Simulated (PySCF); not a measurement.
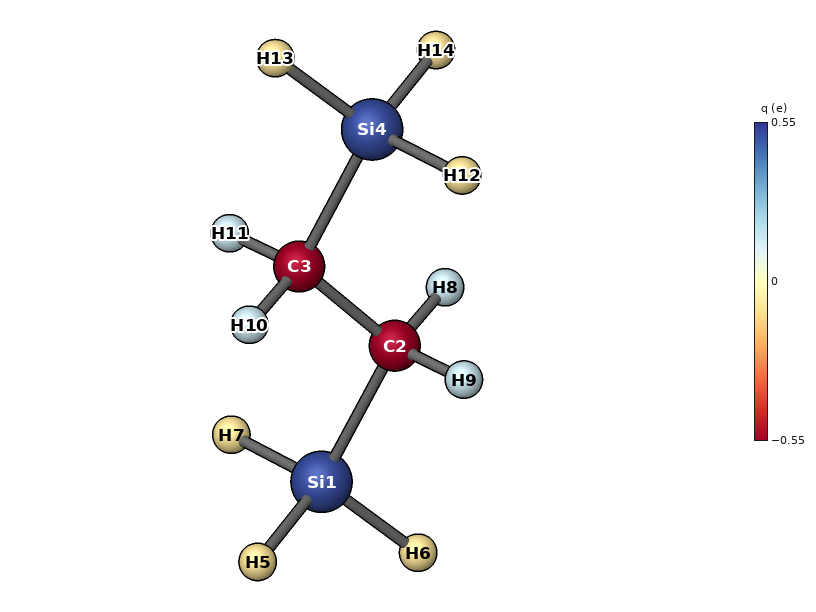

Atoms are coloured by their Mulliken charges. The computed structure is the end point of a GFN2-xTB optimisation. No frequency run is at hand to confirm it as a minimum. Properties computed with PBE0/pcSseg-1, gas phase (PySCF 2.14.0).

List the Mulliken charges.

```
atom  value (e)
 Si1       0.51
  C2      −0.54
  C3      −0.54
 Si4       0.51
  H5      −0.09
  H6      −0.09
  H7      −0.09
  H8       0.15
  H9       0.15
 H10       0.15
 H11       0.15
 H12      −0.09
 H13      −0.09
 H14      −0.09
```

Mulliken values depend strongly on the basis set and can even reverse the polarity of a bond. The geometry is semi-empirical. Around Si such bond lengths and angles can be off by a tenth of an ångström or more and by several degrees, and values that hang on the shape move with them.

Cost: the PBE0/pcSseg-1 NMR shielding run behind this (14 atoms in its input) took 14 s of wall time on one thread (processor not recorded).
